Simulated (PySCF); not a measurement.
# CO···HF···HF (SMILES [C-]#[O+].F.F): what the fields show

```csv
atom,x (Å),y (Å),z (Å)
C,0.5372,-0.4946,0.1291
O,0.6286,0.5735,-0.2072
F,-2.4350,-3.3598,1.2615
H,-1.5060,-3.4036,1.1981
F,0.1853,-3.1650,0.9845
H,0.3392,-2.2820,0.6975
```

Geometry: PBE0-D3(BJ)/def2-SVPD.

Theory: PySCF, wB97M-D3(BJ)/def2-TZVPD, SCF density, gas phase.

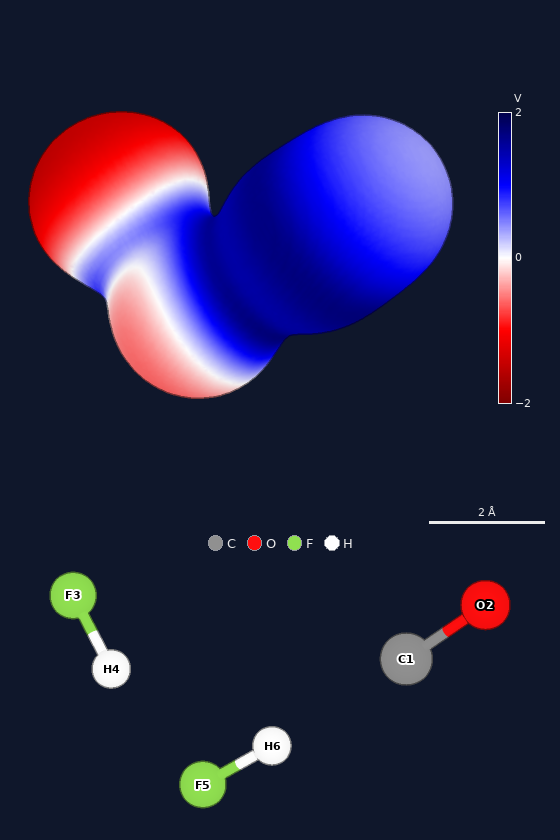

Figure 1. The molecular electrostatic potential painted on the density surface at 0.002 e/bohr³, seen at a tilt; red is negative and blue positive. The bare structure is drawn below in the same view.

> Where is the surface potential most negative and most positive?

The most negative region (about −1.5 V) lies over F3, the most positive (about +1.7 V) over the gap between the two molecules, near C1 and H6.

> How polar is the complex by this calculation?

Its dipole moment is 4.07 D.

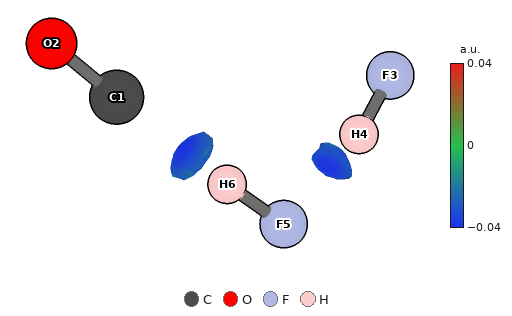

Figure 2. Non-covalent interaction (NCI) plot: the surface where the reduced density gradient is 0.5, for densities under 0.05 a.u., coloured by sign(λ₂)ρ; seen at an oblique angle.

> What holds or crowds the atoms apart from the covalent bonds?

- H4···F5 (1.7 Å): a hydrogen bond (blue, attractive)
- H6···C1 (1.9 Å): an attractive contact (blue)

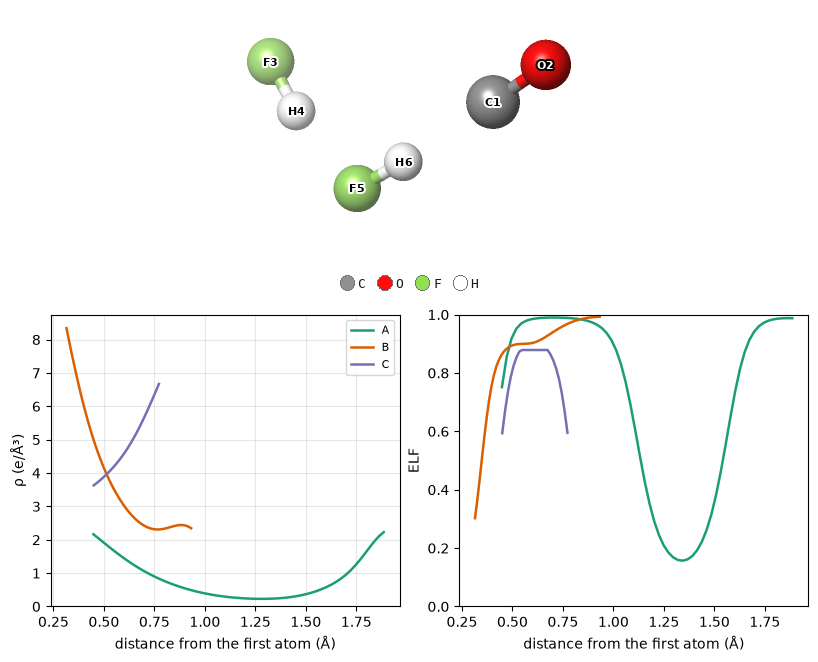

Figure 3. Total electron density and ELF along straight lines between neighbouring atoms. The curves leave out the atomic cores. The structure is drawn too.

> Which curve belongs to which contact (C–H, C–O and F–H)? The first atom named is at distance zero.

Curve A: C1···H6 (1.89 Å): the density falls to about 0.23 e/Å³ on the way; the ELF dips to about 0.15 between them. Curve B: F–H (0.93 Å): the density is about 4.7 e/Å³ at the midpoint; the ELF climbs to about 1 towards the hydrogen, as it does in any bond to H (a covalent bond by its length). Curve C: C–O (1.12 Å): ρ at the midpoint is about 4.3 e/Å³; the ELF peaks at about 0.90 between the atoms (a short, multiple covalent bond).

Timing: the PySCF run behind this (6 atoms in its input) took 30 s of wall time on one thread of Arm Neoverse V2, with a peak memory of 0.59 GiB. The host was shared with other jobs, which can slow a run.
